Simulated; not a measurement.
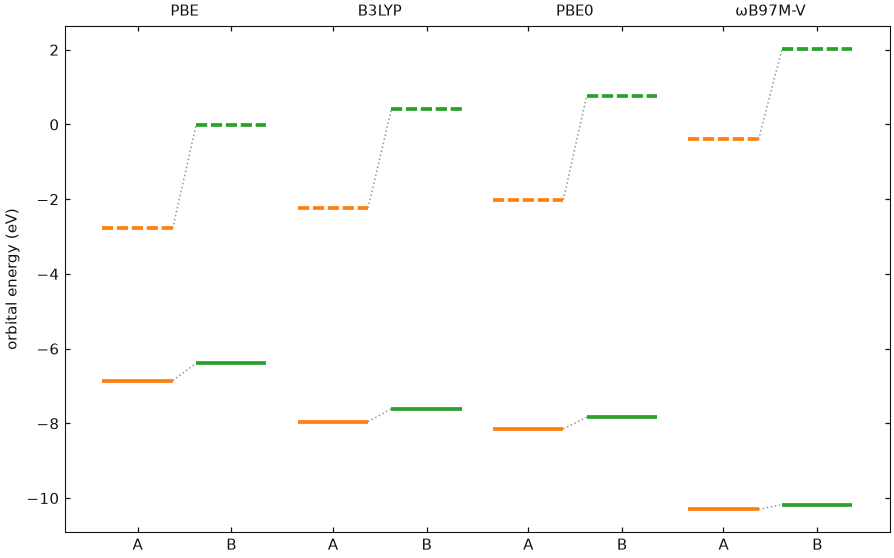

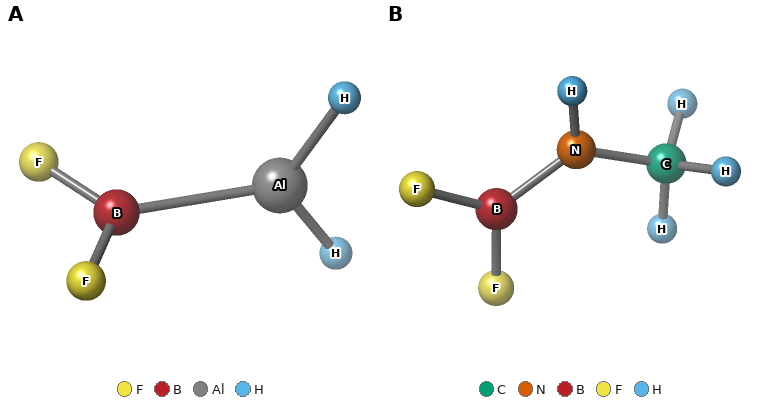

One change: A, AlBH₂F₂ (SMILES F[B](F)[AlH2]), becomes B, CH₄BF₂N (SMILES CNB(F)F). AlH₂ on B is replaced by CH₄N (bound through N). HOMO (solid) and LUMO (dashed) computed in def2-TZVPP at PBE0-D4/def2-TZVP geometries, both minima by their frequencies, gas phase. Empty levels above zero depend strongly on the basis.

Question: What does the change do to HOMO and LUMO?

Answer: PBE: the HOMO rises by 0.46 eV, the LUMO rises by 2.77 eV, and the separation goes from 4.07 to 6.38 eV. B3LYP: the HOMO rises by 0.35 eV, the LUMO rises by 2.65 eV, and the separation goes from 5.72 to 8.02 eV. PBE0: the HOMO rises by 0.32 eV, the LUMO rises by 2.79 eV, and the separation goes from 6.13 to 8.61 eV. ωB97M-V: the HOMO rises by 0.12 eV, the LUMO rises by 2.43 eV, and the separation goes from 9.90 to 12.20 eV.

Question: Do the functionals agree on the effect?

Answer: They agree on the direction for both levels; the HOMO shift lies between 0.12 and 0.46 eV and the LUMO shift between 2.43 and 2.79 eV, while the separations themselves differ by up to 5.8 eV between functionals.

Known limits of this run: one conformer of each flexible molecule.
